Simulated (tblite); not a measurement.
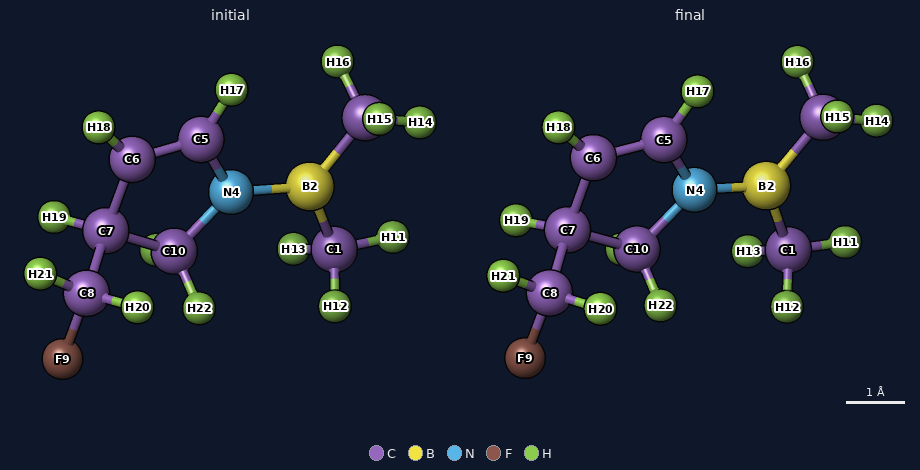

The structure of C7H13BFN before (left) and after (right) a relaxation, at one scale.

Style: ball-and-stick. Shown at a tilt.

Level of theory: tblite 0.8.0, GFN2-xTB geometry optimisation, gas phase. 

### Summarise the run.

The atom that moves furthest after the best rigid fit is an H atom (0.17 Å). By element the largest moves are H 0.17 Å, C 0.12 Å, B 0.08 Å, N 0.07 Å, F 0.05 Å. Some distances before and after: B–N 1.536 → 1.401 Å, C–N 1.420 → 1.385 Å, C–H 1.116 → 1.087 Å, C–C 1.310 → 1.330 Å. Bond angles that change, for instance: N–C–H 124.2° → 119.0°, H–C–H 110.3° → 106.1°, C–C–H 124.2° → 127.3°. After 47 geometry steps the energy has fallen by 0.511 eV.

A run of the GFN2-xTB geometry optimisation behind this (23 atoms in its input) took 0.3 s (wall time) on one thread of Intel Xeon 6975P-C, with a peak memory of 0.18 GiB. The host was shared with other jobs.
